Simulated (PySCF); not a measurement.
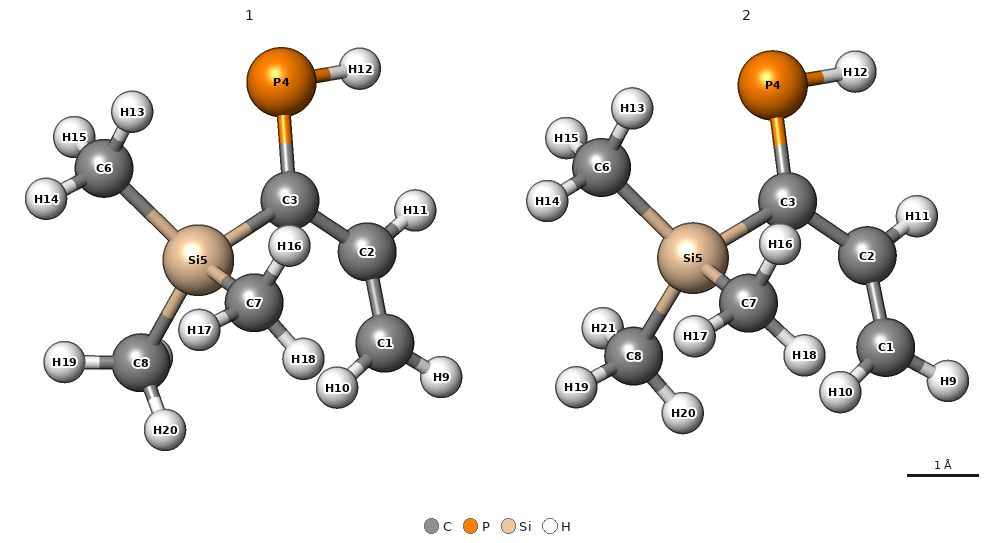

Two geometries of C6H13PSi, drawn at one scale. One is the start of a relaxation, the other its converged end. The picture is a ball-and-stick view, seen at a tilt.

Level of theory: PySCF 2.14.0, density-fitted response routines, PBE0-D3(BJ)/def2-SVP geometry optimisation, gas phase. 

Question: Which of the two is the end point?

Answer: Structure 2 is the relaxed one. The start comes from GFN2-xTB. Its atoms were then displaced at random by about 0.01 Å. The atom that moves furthest after the best rigid fit is H21 (0.79 Å). By element the largest moves are H 0.79 Å, C 0.16 Å, P 0.14 Å, Si 0.05 Å. Among the contacts that change: P4–H12 1.388 → 1.442 Å, C8–H21 1.058 → 1.101 Å, C1–H9 1.053 → 1.093 Å, Si5–C8 1.921 → 1.884 Å. Bond angles that change, for instance: C2–C3–P4 118.8° → 122.5°, P4–C3–Si5 118.8° → 115.6°, Si5–C6–H14 111.9° → 109.0°. Among other motions, groups turn about Si5–C8 by about 40°. Over 17 geometry steps the energy falls by 6.38 kcal/mol. The run took 8.8 min on 1 thread of Arm Neoverse N1, on a shared host.
